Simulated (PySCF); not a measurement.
# C₄H₁₀OSi: what the fields show

The calculation's input:

```
{"job": {"xc": "B97-2", "basis": "pcSseg-1", "solvent": "acetone", "kind": "nmr", "pop": true}, "charge": 0, "multiplicity": 1}
Si     2.290081    -0.039953     0.358934
C      0.583736    -0.509068    -0.347263
C     -0.158588     0.574329    -1.126740
C     -1.615377     0.208251    -0.848466
C     -1.540229    -0.287479     0.597232
O     -0.226950    -0.777112     0.804441
H      2.756892    -1.124668     1.215516
H      3.216041     0.177252    -0.757799
H      2.124679     1.195809     1.123778
H      0.617393    -1.423922    -0.960336
H      0.093162     0.565203    -2.185093
H      0.062675     1.561985    -0.718102
H     -2.300168     1.046177    -0.960003
H     -1.932713    -0.599761    -1.509500
H     -2.254896    -1.090589     0.805510
H     -1.723336     0.532490     1.305025
```

Run with:

```sh
OMP_NUM_THREADS=1 python ens_run.py task.json out
```

Geometry: GFN2-xTB.

Theory: PySCF, B97-2/pcSseg-1, SCF density, in a acetone solvent model, non-relativistic.

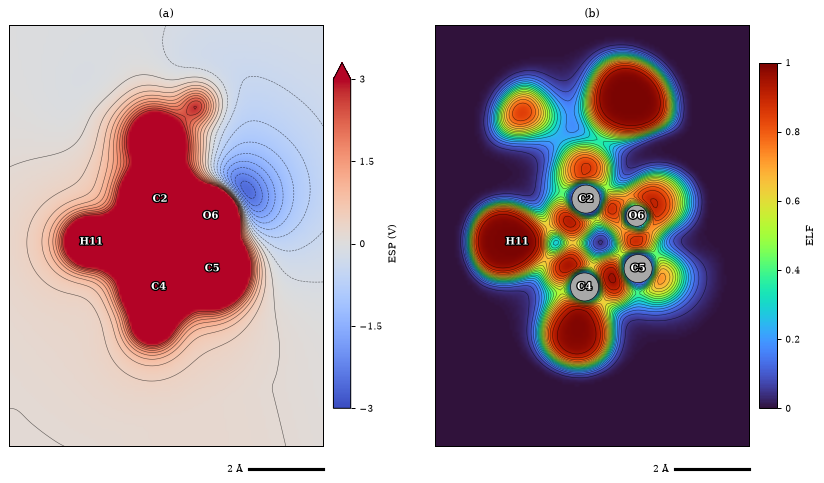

Figure 1. (a) molecular electrostatic potential; (b) electron localisation function on the plane of atoms C2, O6 and C5. Grey discs cover the atomic cores in the ELF map.

> Interpret the plot.

- The plane passes through C, O and H nuclei.
- C–O (1.42 Å): the ELF peaks at about 0.90 between the atoms: a polar covalent bond.
- C–C (1.53 Å): the ELF peaks at about 0.95 between the atoms, as expected for a shared electron pair.
- The ELF also peaks beside O6, away from the bonds: lone-pair regions.
- In this plane, outside the dense part of the molecule, the potential is most negative (−2.6 V) near O6.

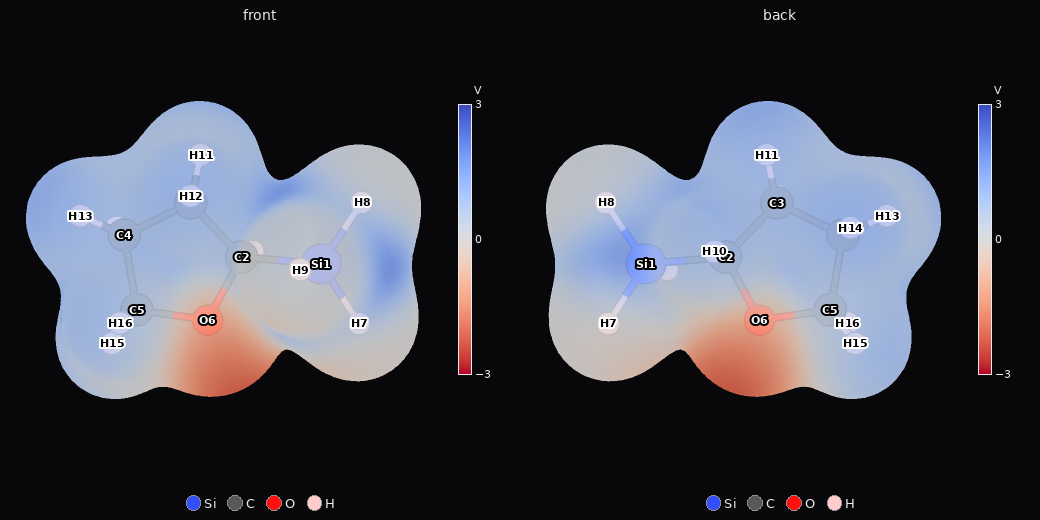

Figure 2. The electrostatic potential painted on the density surface at 0.004 e/bohr³, seen from the front and from behind; the colour scale runs from red (negative) to blue (positive).

> Describe the electrostatic potential map.

The most negative region (about −2.1 V, or −48 kcal/mol for a unit charge) lies over O6, the most positive (about +1.7 V, or +39 kcal/mol for a unit charge) over Si1. O6 is a likely acceptor of a hydrogen bond.

> How polar is the molecule by this calculation?

Its dipole moment is 2.51 D.

Time and hardware: the B97-2/pcSseg-1 NMR shielding run behind this (16 atoms in its input) took 24 s on one thread of Intel Xeon Platinum 8581C, with a peak memory of 0.87 GiB. The host was shared, so the time is rough.
